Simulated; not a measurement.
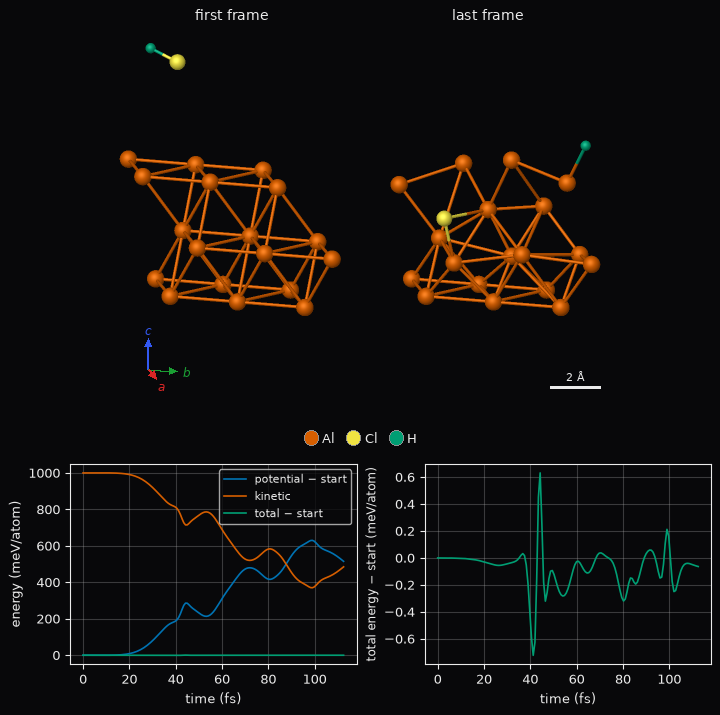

First-principles dynamics of HCl on Al(111) (20 atoms in the cell), 112 fs long. A ball-and-stick model of the simulation cell, with the vacuum cut short, seen slightly off an axis. Bonds to atoms that aren't drawn are left out.

Level of theory: DFT PBE, scalar-relativistic, plane waves, PAW. Set-up: plane-wave cutoff 420 eV; k-point mesh 3 × 2 × 1; Fermi-Dirac smearing 0.15 eV; 6 atoms held fixed; constant energy (NVE); time step 0.75 fs; at the start 2 atoms move with typed velocities and the others are at rest.

How well is the energy conserved, and can the run be trusted?

Answer. The total energy stays between −0.72 and 0.63 meV per atom of its start. A straight-line fit has a slope that amounts to −0.057 meV per atom over 112 fs (under 0.1 % of the mean kinetic energy), its mean offset in the second half is under 0.1 %, and the ripple about the line is under 0.1 % of the kinetic energy's fluctuation. With a drift under 2 % and a ripple under 7 %, the integration is accurate. The mean temperature in the second half is 5699 K (standard deviation 1095 K). The potential energy still changes at the end, so equilibrium isn't shown. The potential energy in the second half lies on average 484 meV per atom above the first frame.

Limits of the set-up: the periodic images lie only 5.7 Å apart, so the values are limited by the cell's size.

Cost: 32 min on 1 thread of Arm Neoverse V2, on a shared host, peak memory 0.89 GiB.

PAW datasets: the set soft_1.
